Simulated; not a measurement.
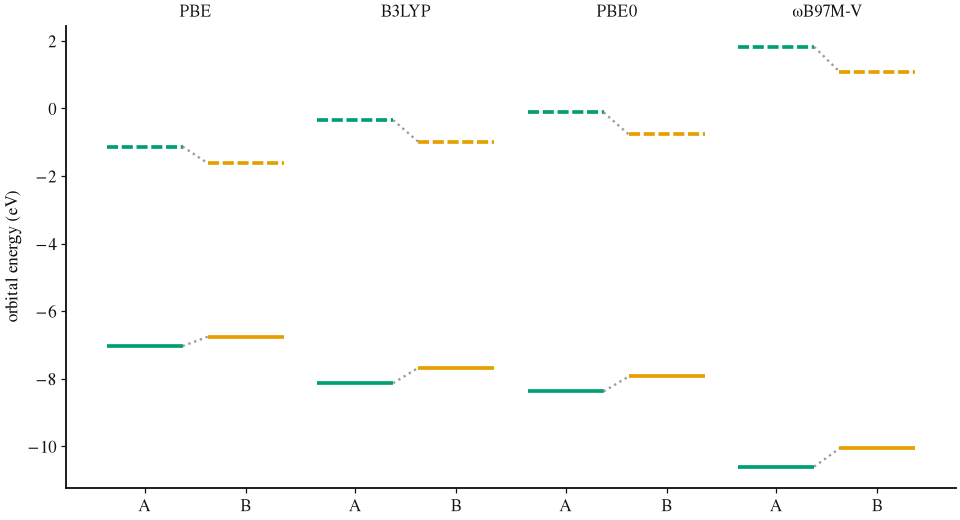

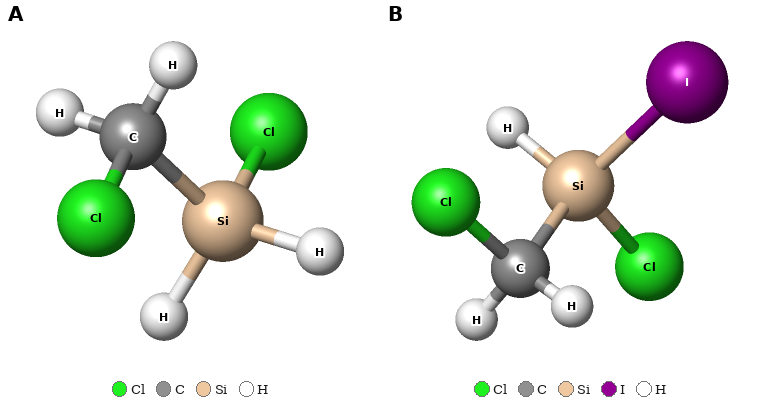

One change: A, CH₄Cl₂Si (SMILES ClC[SiH2]Cl), becomes B, CH₃Cl₂ISi (SMILES ClC[Si@H](Cl)I). H on Si is replaced by I. HOMO (solid) and LUMO (dashed) computed in def2-TZVPP at PBE0-D4/def2-TZVP geometries, both minima by their frequencies, gas phase. Empty levels above zero depend strongly on the basis.

Question: What does the change do to HOMO and LUMO?

Answer: PBE: the HOMO rises by 0.28 eV, the LUMO falls by 0.49 eV, and the separation goes from 5.90 to 5.13 eV. B3LYP: the HOMO rises by 0.46 eV, the LUMO falls by 0.65 eV, and the separation goes from 7.79 to 6.68 eV. PBE0: the HOMO rises by 0.44 eV, the LUMO falls by 0.65 eV, and the separation goes from 8.26 to 7.16 eV. ωB97M-V: the HOMO rises by 0.54 eV, the LUMO falls by 0.73 eV, and the separation goes from 12.43 to 11.15 eV.

Question: Do the functionals agree on the effect?

Answer: They agree on the direction for both levels; the HOMO shift lies between 0.28 and 0.54 eV and the LUMO shift between −0.73 and −0.49 eV, while the separations themselves differ by up to 6.5 eV between functionals.

Caveats: core potentials past krypton; spin-orbit coupling is left out, and with I it can shift these values; one conformer of each flexible molecule.
